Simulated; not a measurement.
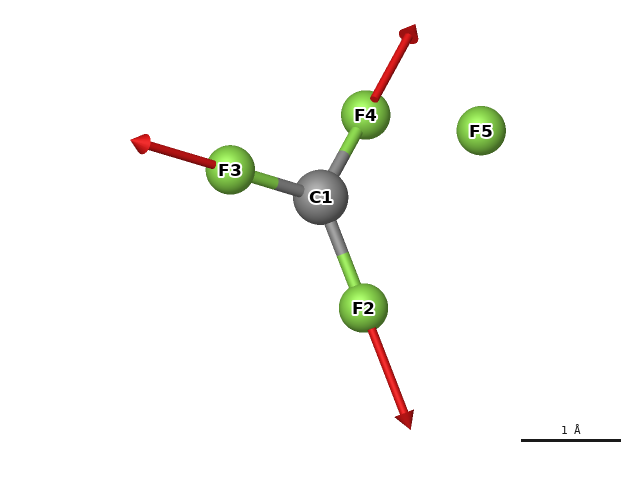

Arrows show the forces on the atoms, 0.5 Å of arrow for 1 eV/Å; forces under a tenth of the largest aren't drawn. The species has charge +1 and is a spin doublet. Level of theory: U-MP2 (5 frozen)/def2-SVP.

List the force components in the frame of the picture (x right, y up, z towards the viewer), in eV/Å.

```csv
atom,Fx,Fy,Fz
C1,0.07,0.03,0.09
F2,0.80,−2.06,−0.03
F3,−1.69,0.51,1.33
F4,0.84,1.54,−1.35
F5,−0.02,−0.01,−0.03
```
